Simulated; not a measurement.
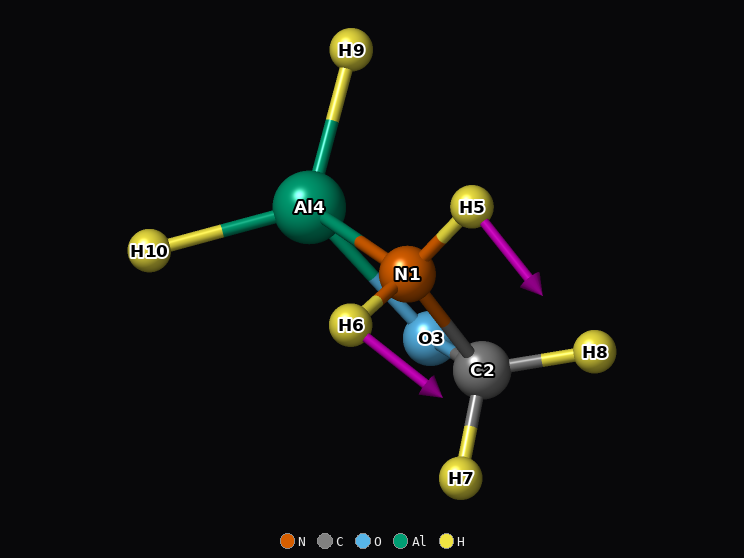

The arrows show one normal mode. Harmonic vibrations computed with RKS PBE0-D4/def2-TZVP at a stationary point of the same level.

> Describe the motion.

Mostly Al–N–H bending.

> Estimate its harmonic wavenumber.

985 cm⁻¹; it is mode 12 of 24 counted from the lowest.

Run time: the PBE0-D4/def2-TZVP vibrational analysis behind this (10 atoms in its input) needed 2.2 min on 2 threads of Arm Neoverse V2. The host was shared, and the program was a development build.
